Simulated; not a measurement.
# C4H6S (SMILES C1=CSCC1) at RPA@PBE0/def2-SVP

What is the vertical singlet–triplet gap of C4H6S at RPA@PBE0/def2-SVP? 

Program for the calculation: unnamed code.

## Step 1: The molecule

C4H6S has 11 atoms, charge 0, and is taken as a singlet. SMILES: `C1=CSCC1`. The shape is that of a PBE0-D4/def2-TZVP optimisation.

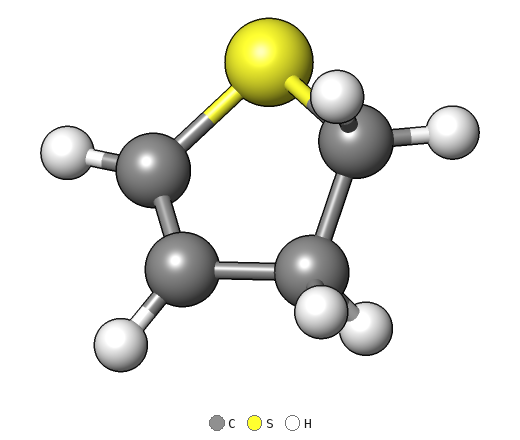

Viewed from a chosen angle; carbon grey, sulfur yellow, hydrogen white.

## Step 2: A single-point energy at RPA@PBE0/def2-SVP

The input, input.yaml:

```yaml
crystal:
  periodic: [false, false, false]
  atoms:
    - {symbol: C, position_ang: [0.280500, 1.058200, -0.374100]}
    - {symbol: C, position_ang: [1.266700, 0.759000, 0.465700]}
    - {symbol: S, position_ang: [1.220700, -0.865500, 1.112000]}
    - {symbol: C, position_ang: [-0.478300, -1.076400, 0.485100]}
    - {symbol: C, position_ang: [-0.649000, -0.083500, -0.663200]}
    - {symbol: H, position_ang: [0.197200, 2.015800, -0.873100]}
    - {symbol: H, position_ang: [2.082600, 1.409500, 0.751800]}
    - {symbol: H, position_ang: [-0.623300, -2.113100, 0.183800]}
    - {symbol: H, position_ang: [-1.164400, -0.846900, 1.303500]}
    - {symbol: H, position_ang: [-0.374400, -0.543900, -1.622300]}
    - {symbol: H, position_ang: [-1.692700, 0.229900, -0.748800]}
basis:
  gaussian: {orbitals: def2-SVP}
hamiltonian: {xc: {name: PBE0}}
correlation: {method: rpa, frozen_orbitals: {C: 1, H: 0, S: 5}}
accuracy: high
```

On the command line:

```bash
$ dft run input.yaml --threads 1 --pin off --max-ram 3480MiB --events-out events.jsonl --progress --plain --runs-dir runs
```

What it wrote:

```text
Warning: RAYON_NUM_THREADS=1 ignored (pool sized by the plan → 1); use --threads N
Functional definition: PBE0
  name "PBE0"
  parameter a = 0.25
  parameter kappa = 0.804
  parameter beta = 0.06672455060314922
  exchange = (1 - a)*pbe_x(kappa = kappa, mu = beta*pi^2/3) + a*exact_x
  correlation = pbe_c(beta = beta)
2524 factors; integrals over basis functions are off by at most 3.9e-9 eV
mean field evaluation 1: about -15057.7821 eV, gradient 5.3e1 eV
mean field evaluation 2: about -15058.1348 eV, gradient 5.3e1 eV
mean field evaluation 4: about -15065.1500 eV, gradient 7.8e0 eV
mean field evaluation 8: about -15065.3196 eV, gradient 9.9e-1 eV
mean field evaluation 16: about -15065.3222 eV, gradient 2.0e-4 eV
mean field -15065.32217697 eV, -553.6403783615 hartree, gradient 3.1e-8 eV, S^2 0.000000; 0 other end points of the search recorded, 0 dependent functions left out
9 core orbitals not correlated: weight in the atoms' cores, before any rotation towards them, 1.000 or more for the frozen orbitals, at most 0.000 for the correlated occupied ones
reference -15026.35655016 eV, -552.2084179881 hartree; 14, 14 occupied and 81, 81 virtual orbitals, 2524 factors
Total energy: -15053.35703042 eV, -553.2006673361 hartree
```

Wall time 10 s (1 thread of Intel Xeon 6975P-C (Granite Rapids), shared host); peak memory 0.49 GiB.

## Step 3: The triplet at the same level

The input, run.yaml:

```yaml
crystal:
  periodic: [false, false, false]
  atoms:
    - {symbol: C, position_ang: [0.280500, 1.058200, -0.374100]}
    - {symbol: C, position_ang: [1.266700, 0.759000, 0.465700]}
    - {symbol: S, position_ang: [1.220700, -0.865500, 1.112000]}
    - {symbol: C, position_ang: [-0.478300, -1.076400, 0.485100]}
    - {symbol: C, position_ang: [-0.649000, -0.083500, -0.663200]}
    - {symbol: H, position_ang: [0.197200, 2.015800, -0.873100]}
    - {symbol: H, position_ang: [2.082600, 1.409500, 0.751800]}
    - {symbol: H, position_ang: [-0.623300, -2.113100, 0.183800]}
    - {symbol: H, position_ang: [-1.164400, -0.846900, 1.303500]}
    - {symbol: H, position_ang: [-0.374400, -0.543900, -1.622300]}
    - {symbol: H, position_ang: [-1.692700, 0.229900, -0.748800]}
basis:
  gaussian: {orbitals: def2-SVP}
magnetization: {spin_polarized: true, initial_magnetization: 2}
hamiltonian: {xc: {name: PBE0}}
correlation: {method: rpa, frozen_orbitals: {C: 1, H: 0, S: 5}}
accuracy: high
```

On the command line:

```bash
$ dft run run.yaml --threads 1 --pin off --max-ram 3480MiB --events-out events.jsonl --progress --plain --runs-dir runs
```

What it wrote, cut to the lines that bear on the results:

```text
Warning: RAYON_NUM_THREADS=1 ignored (pool sized by the plan → 1); use --threads N
[... 2 set-up lines as earlier in the session ...]
[...]
2524 factors; integrals over basis functions are off by at most 3.9e-9 eV
[...]
mean field -15061.70176775 eV, -553.5073307766 hartree, gradient 4.7e-8 eV, S^2 2.008164; 2 other end points of the search recorded, 0 dependent functions left out
9 core orbitals not correlated: weight in the atoms' cores, before any rotation towards them, 1.000 or more for the frozen orbitals, at most 0.000 for the correlated occupied ones
reference -15023.03856164 eV, -552.0864841592 hartree; 15, 13 occupied and 80, 82 virtual orbitals, 2524 factors
Total energy: -15049.47002138 eV, -553.0578223887 hartree
```

It took 21 s on 1 thread of Intel Xeon 6975P-C (Granite Rapids), shared host; peak memory 0.69 GiB.

## Step 4: Summary of results

At RPA@PBE0/def2-SVP, 9 core orbitals frozen:

```
                                        quantity          value
                           singlet: total energy  -553.20067 Eh
       singlet: RPA correlation energy (valence)     -992.2 mEh
                           triplet: total energy  -553.05782 Eh
       triplet: RPA correlation energy (valence)     -971.3 mEh
                                   triplet: ⟨S²⟩          2.008
vertical energy of the triplet above the singlet       3.887 eV
```

At this shape the triplet lies 3.89 eV (375 kJ/mol) above the singlet.
